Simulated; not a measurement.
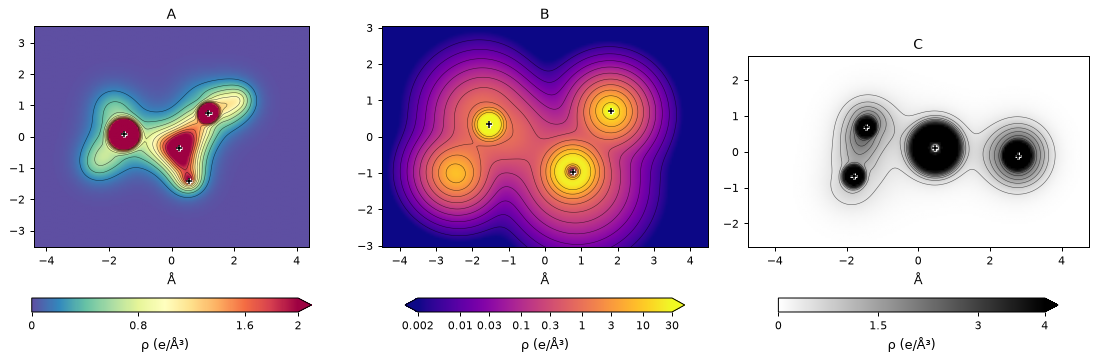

The electron density of 3 systems, each on a plane through atoms (crosses mark nuclei in the plane).

Method: isolated molecule in a Gaussian basis; Kohn-Sham density functional theory, functional PBE0.

System 1: CH7B2Si (charge +1), the plane of atoms B3, C1 and Si4. Geometry: PBE0-D3(BJ)/pcseg-1.

```yaml
atoms:
  - { symbol: C, position_ang: [-0.9052, -0.4649, 0.0535] }
  - { symbol: B, position_ang: [-0.1302, 0.7216, -0.7778] }
  - { symbol: B, position_ang: [-0.2841, -1.0328, -1.1456] }
  - { symbol: Si, position_ang: [-2.2076, 0.7856, -0.2611] }
  - { symbol: H, position_ang: [0.8427, 1.3647, -0.5404] }
  - { symbol: H, position_ang: [-0.7244, -0.8382, 1.0631] }
  - { symbol: H, position_ang: [0.1861, -1.9820, -1.6766] }
  - { symbol: H, position_ang: [0.0421, 0.0591, -1.9270] }
  - { symbol: H, position_ang: [-2.4943, 1.7301, 0.8343] }
  - { symbol: H, position_ang: [-3.1821, 0.5833, -1.3505] }
  - { symbol: H, position_ang: [-1.0375, 1.5657, -1.2280] }
```

System 2: CBClIn (SMILES [Cl][In]1[B]=[C]1) (doublet), the molecular plane. Geometry: PBE0-D3(BJ)/def2-SVP; core potentials replace the inner electrons of In.

```xyz
4

C    -1.6179    0.6872   -1.3041
B    -0.8286   -0.2426   -0.5898
Cl   -5.2800   -1.4937   -0.6547
In   -3.2151   -0.4747   -0.8923
```

System 3: F2HPSn, the plane of atoms F2, Sn4 and P3. Geometry: B3LYP-D3(BJ)/def2-SVP; core potentials replace the inner electrons of Sn.

```xyz
5

F     0.1231    1.7478    0.1006
F    -2.2917   -2.1797    0.2275
P    -0.7536    0.6499   -0.7808
Sn   -1.6103   -0.6901    1.3253
H     0.2730   -0.3523   -0.9319
```

Q: Which map belongs to which system?

A: Panel A is system 1, CH7B2Si: the plane holds C, B, Si and H. C–B (1.46 Å): ρ is about 1.6 e/Å³ halfway. Panel B is system 3, F2HPSn: the plane holds F, P and Sn. Sn–F (1.97 Å): the density is about 0.74 e/Å³ at the midpoint. Panel C is system 2, CBClIn: the plane holds C, B, Cl and In. C–B (1.41 Å): ρ at the midpoint is about 1.7 e/Å³.

Timing: 3 timed runs behind this (inputs of 4 to 11 atoms) took 3.6 to 20 s of wall time each, on 1 to 2 threads of AMD EPYC 7R43 (Zen 3) or Intel Xeon 6975P-C (Granite Rapids). Launch command of the longest: `dft run input.yaml --threads 1 --pin off --max-ram 2610MiB --events-out events.jsonl --progress --plain --runs-dir runs`. The hosts were shared, and the program was a development build.
